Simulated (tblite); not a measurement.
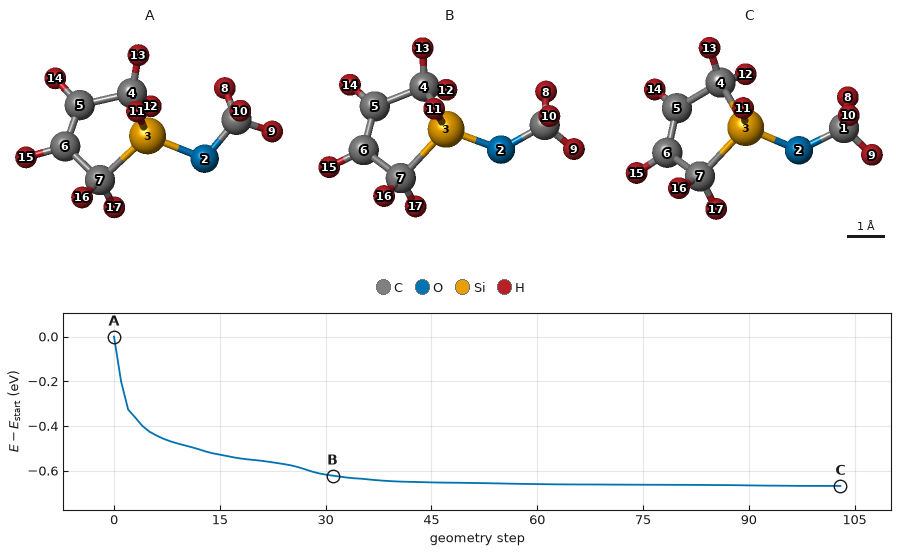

Frames of a relaxation of C5H10OSi, marked on the history of the run. The picture is a ball-and-stick view, seen at a tilt.

Computed with GFN2-xTB geometry optimisation, gas phase (tblite 0.8.0). 

**What happens along the run?**

The largest move after the best rigid fit is that of H12, 0.94 Å. By element the largest moves are H 0.94 Å, C 0.48 Å, O 0.30 Å, Si 0.24 Å. Among the contacts that change: O2–Si3 1.704 → 1.626 Å, C6–H15 1.127 → 1.081 Å, C5–C6 1.278 → 1.322 Å, C5–H14 1.115 → 1.081 Å. Among the angles between lasting bonds that change: C1–O2–Si3 106.8° → 128.0°, H12–C4–H13 116.4° → 106.2°, Si3–C4–H12 107.3° → 113.7°. Among other motions, torsion angles change about C1–O2 by about 20°. The energy falls by 0.668 eV in 103 geometry steps. The run took 0.57 s on 1 thread of Arm Neoverse V2, on a shared host. From step 0 to 31: H8 moves most (0.59 Å), energy −0.622 eV. From step 31 to 103: H atoms move most (0.48 Å), energy −0.046 eV.

| step | E − E(0), eV |
| --- | --- |
| 0 | 0.0000 |
| 1 | -0.1997 |
| 2 | -0.3258 |
| 3 | -0.3614 |
| 4 | -0.3988 |
| 5 | -0.4245 |
| 6 | -0.4421 |
| 7 | -0.4567 |
| 8 | -0.4685 |
| 9 | -0.4780 |
| 10 | -0.4863 |
| 15 | -0.5279 |
| 20 | -0.5524 |
| 25 | -0.5754 |
| 30 | -0.6172 |
| 34 | -0.6336 |
| 39 | -0.6461 |
| 44 | -0.6513 |
| 49 | -0.6538 |
| 54 | -0.6564 |
| 59 | -0.6593 |
| 64 | -0.6611 |
| 69 | -0.6617 |
| 74 | -0.6624 |
| 79 | -0.6629 |
| 83 | -0.6634 |
| 88 | -0.6646 |
| 93 | -0.6666 |
| 98 | -0.6677 |
| 103 | -0.6680 |
